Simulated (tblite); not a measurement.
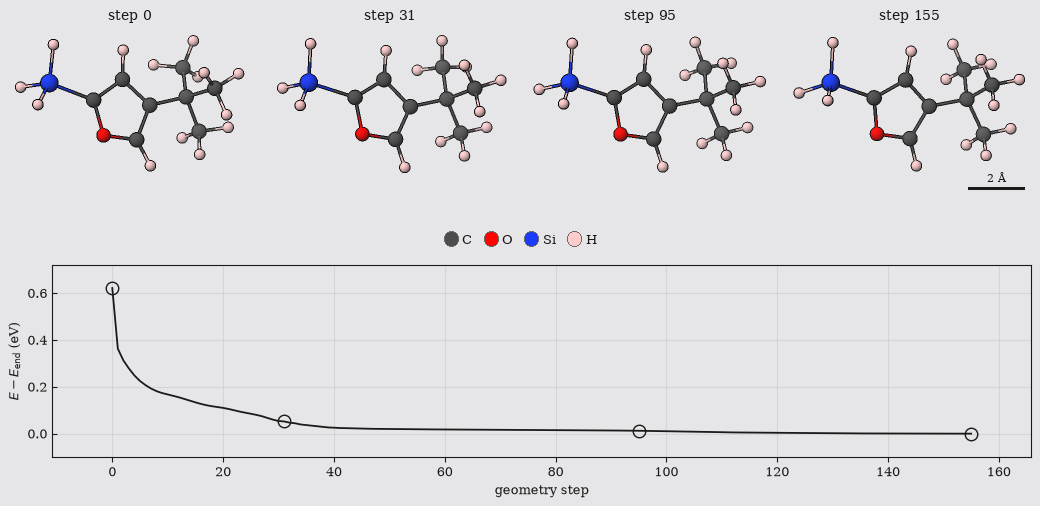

Frames of a relaxation of C8H14OSi, marked on the history of the run. The picture is a ball-and-stick view, seen at a tilt.

Theory: GFN2-xTB geometry optimisation, gas phase (tblite 0.8.0). 

### Describe the path.

Over 155 geometry steps the energy falls by 0.622 eV. The atom that moves furthest after the best rigid fit is an H atom (0.92 Å). Largest moves by element: H 0.92 Å, C 0.53 Å, O 0.46 Å, Si 0.23 Å. Among the contacts that change: C–H 1.134 → 1.088 Å, C–Si 1.826 → 1.870 Å, C–C 1.409 → 1.368 Å, C–C 1.496 → 1.534 Å. Among the angles between lasting bonds that change: O–C–H 124.1° → 116.6°, O–C–Si 124.0° → 117.7°, Si–C–C 127.5° → 133.4°. Among other motions, torsion angles change about C–C by about 40°, C–Si by about 30°, C–C by about 25°. From step 0 to 31: an H atom moves most (0.53 Å), energy −0.569 eV. From step 31 to 95: an H atom moves most (0.41 Å), energy −0.040 eV. From step 95 to 155: an H atom moves most (0.55 Å), energy −0.012 eV.

The GFN2-xTB geometry optimisation behind this (24 atoms in its input) took 2.5 s of wall time on one thread of Arm Neoverse N1, with a peak memory of 0.18 GiB. The host was shared with other jobs, which can slow a run.
